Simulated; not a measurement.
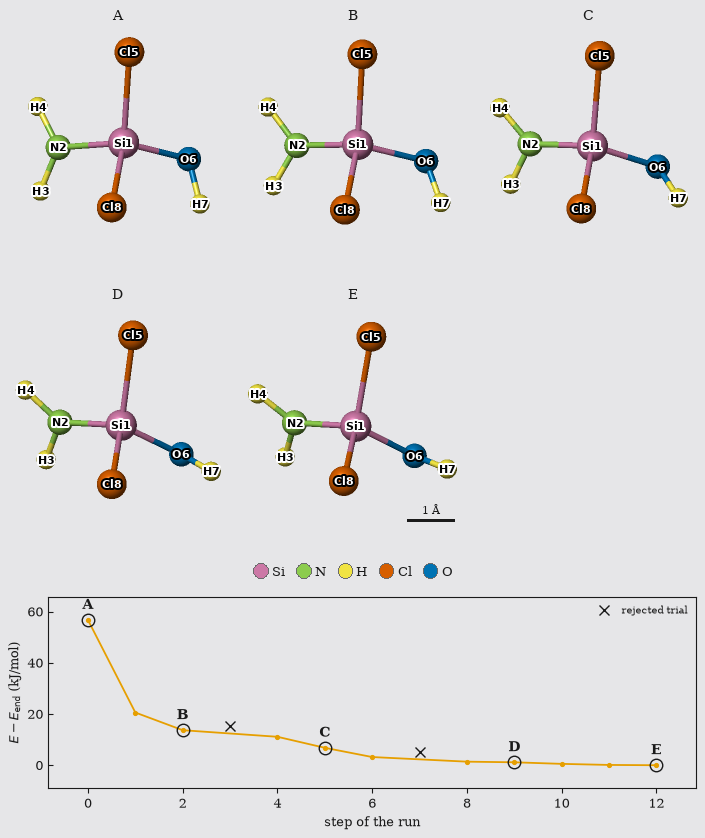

Frames of a relaxation of SiNH3OCl2, marked on the history of the run. The picture is a ball-and-stick view, seen from a free direction.

The run prepares the start of a later molecular dynamics calculation, from a guessed geometry.

Level of theory: RKS CAM-B3LYP-D4/STO-3G. (no spin polarisation; force threshold 0.02 eV/Å; at most 40 steps)

Question: What happens along the run?

Answer: Over 10 accepted moves (12 points after the start) the energy falls by 56.7 kJ/mol. The largest force component goes from 3.1 to 0.015 eV/Å. The line search rejected the trial steps at points 3, 7 of the run, counted from 0. H4 moves most after the best rigid fit: 0.64 Å. By element the largest moves are H 0.64 Å, O 0.46 Å, Cl 0.28 Å, Si 0.17 Å, N 0.09 Å. Near-neighbour distances that change, for instance: Si1–N2 1.820 → 1.682 Å, N2–H3 1.060 → 1.029 Å, Si1–Cl5 2.130 → 2.100 Å, Si1–Cl8 2.128 → 2.116 Å. Bond angles that change, for instance: H3–N2–H4 120.0° → 113.1°, N2–Si1–Cl8 109.5° → 115.4°, Cl5–Si1–O6 109.5° → 114.4°. Among other motions, groups turn about Si1–O6 by about 65°, Si1–N2 by about 45°. From step 0 to 2: H4 moves most (0.28 Å), energy −43.0 kJ/mol. From step 2 to 5: H7 moves most (0.18 Å), energy −6.88 kJ/mol. From step 5 to 9: H3 moves most (0.25 Å), energy −5.66 kJ/mol. From step 9 to 12: H3 moves most (0.15 Å), energy −1.15 kJ/mol.

Limits of the set-up: STO-3G is a minimal basis, so the numbers are rough.

Time and hardware: the CAM-B3LYP-D4/STO-3G relaxation behind this (8 atoms in its input) took 36 s (wall time) on one thread of Arm Neoverse V2, with a peak memory of 0.14 GiB. The command was `dft run input.yaml --threads 1 --pin off --max-ram 2048MiB --backend cpu --events-out ev --progress --plain --runs-dir out`. The host was shared, so the time is rough. The program was a development build.
